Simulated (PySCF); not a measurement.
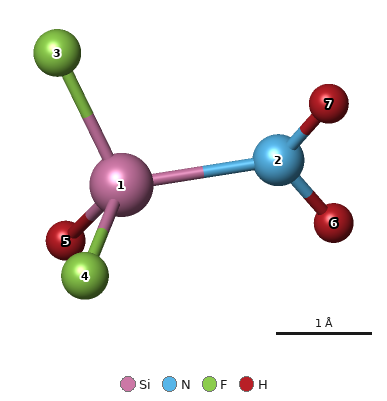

Figure 1. The structure (ball-and-stick view, seen at a tilt; atoms are numbered from 1 in the order of the input). Bond lengths as drawn: F–Si 1.59 Å, H–N 1.01 Å, H–Si 1.47 Å and N–Si 1.68 Å.

## Frequency calculation of SiNH3F2

- system: SiNH3F2
- method: RKS PBE0-D4/def2-TZVP, density fitting (PySCF 2.14.0)

The geometry comes from this level: PBE0-D4/def2-TZVP.

## Input file
```python
import json, numpy as np
from pyscf import gto, scf, dft, mp, cc
EV, BOHR = 27.211386245988, 0.529177210903
mol = gto.M(atom="""
Si -0.448865 0.964006 -0.227790
N 0.655059 -0.077456 0.501774
F -0.197561 0.925039 -1.793350
F -0.282304 2.495413 0.168015
H -1.829339 0.582661 0.103043
H 0.513650 -0.421064 1.436641
H 1.619922 -0.127350 0.219013
""", basis="def2-tzvp", charge=0, spin=0, max_memory=8670, verbose=0)
def mean_field(mol, dm=None):
    mf = dft.RKS(mol, xc="pbe0").density_fit()
    mf.conv_tol = 1e-9; mf.grids.level = 4
    mf.kernel(dm0=dm)
    if not mf.converged: mf = mf.newton().run(mf.mo_coeff, mf.mo_occ)
    assert mf.converged
    return mf
def d4(mol):
    from pyscf.dispersion.dftd4 import DFTD4Dispersion
    real = gto.M(atom=[(mol.atom_pure_symbol(i), mol.atom_coord(i)) for i in range(7)], unit='B', charge=mol.charge, spin=None, basis='def2-svp', verbose=0)
    r = DFTD4Dispersion(real, xc="pbe0", atm=True).get_dispersion(grad=True); return r["energy"], r["gradient"]
def energy_and_gradient(mol, dm=None):
    mf = mean_field(mol, dm); e, g = d4(mol)
    return mf, (mf.e_tot + e) * EV, (mf.nuc_grad_method().kernel()[:7] + g) * EV / BOHR
out = {}
from pyscf.hessian import thermo
mf = mean_field(mol); n = mol.natm; h = mf.Hessian().kernel(); x0 = mol.atom_coords()
for i in range(n):
    for a in range(3):
        g = []
        for s in (1, -1):
            x = x0.copy(); x[i, a] += s * 0.005; g.append(d4(mol.set_geom_(x, unit='B', inplace=False))[1])
        h[i, :, a, :] += (g[0] - g[1]) / 0.01
for i in range(n): h[i, i] -= h[i].sum(0)  # translational sum rule: the analytic Hessian lacks the grid's response
w = thermo.harmonic_analysis(mol, h, imaginary_freq=False)['freq_wavenumber']; r = w[w > 0] * 1.239842e-4; T = [298.15, 498.15, 698.15, 898.15]
print("Vibrations: " + " ".join(f"{a:.2f}" for a in w) + f" cm⁻¹, zero-point energy {r.sum() / 2:.6f} eV")
A = [r.sum() / 2 + 8.617333e-5 * t * np.log(1 - np.exp(-r / 8.617333e-5 / t)).sum() for t in T]
out.update(energy=(mf.e_tot + d4(mol)[0]) * EV, converged=True, hessian=(h.transpose(0, 2, 1, 3).reshape(3 * n, -1) * EV / BOHR**2).round(5).tolist(), temperatures=T, free_energy=A)
out['s2'] = mf.spin_square()[0]; out['nelec'] = mol.nelec
print(f"Total energy {out['energy']:.6f} eV, <S^2> {out['s2']:.4f}")
json.dump(out, open("out.json", "w"), default=float)
```

Launched with:
```bash
OMP_NUM_THREADS=4 python run.py
```

## The program's output
```
Vibrations: 124.09 274.33 338.62 346.75 377.53 734.27 825.32 846.48 892.31 957.18 984.95 1578.12 2309.09 3618.85 3714.36 cm⁻¹, zero-point energy 1.111038 eV
Total energy -14848.165002 eV, <S^2> 0.0000
```

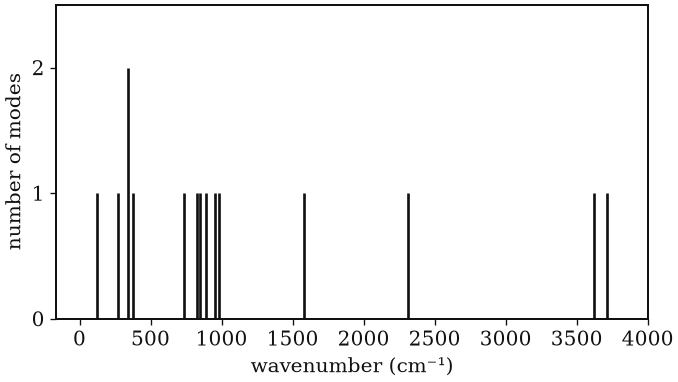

Figure 2. Harmonic vibrational wavenumbers from the force constants; neighbouring modes closer than 16 cm⁻¹ are counted in one stick. 15 modes from 124 to 3714 cm⁻¹, none imaginary.

## Key numbers

```json
{"quantity": "outcome", "value": "converged"}
{"quantity": "total energy", "value": "−14848.1650 eV"}
{"quantity": "hardware", "value": "4 threads of Arm Neoverse V2, 23 GiB of memory available, shared host"}
{"quantity": "wall time", "value": "2.1 min (CPU time 7.9 min)"}
{"quantity": "peak memory", "value": "2 GiB"}
```
